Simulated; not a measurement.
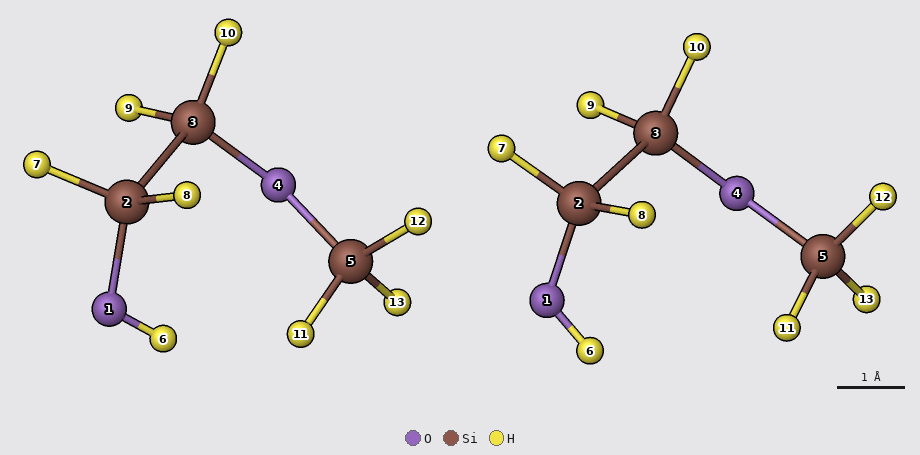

Two geometries of Si3H8O2 (coarse preliminary run), drawn at one scale. One is the start of a relaxation, the other its converged end. A ball-and-stick model, seen at a tilt.

The calculation used RKS PBE-D4/def2-SVP. Settings: force threshold 0.03 eV/Å; at most 200 steps.

### Which of the two is the end point?

The left one is the relaxed one. The start comes from a force field. After 11 geometry steps the energy has fallen by 7.49 kcal/mol. The largest force component goes from 2.5 to 0.029 eV/Å. H6 moves most after the best rigid fit: 0.58 Å. By element the largest moves are H 0.58 Å, O 0.36 Å, Si 0.20 Å. Some distances before and after: O1–Si2 1.597 → 1.690 Å, Si2–H8 1.460 → 1.515 Å, Si2–Si3 2.322 → 2.368 Å, Si3–H9 1.539 → 1.504 Å. Bond angles that change, for instance: Si2–O1–H6 121.1° → 113.1°, Si2–Si3–O4 115.1° → 107.8°, O1–Si2–H8 107.7° → 112.3°. Among other motions, groups turn about O1–Si2 by about 20°.

Time and hardware: the run behind this (13 atoms in its input) took 19 s (wall time) on 4 threads of Arm Neoverse V1. The host was shared, so the time is rough. The program was a development build.
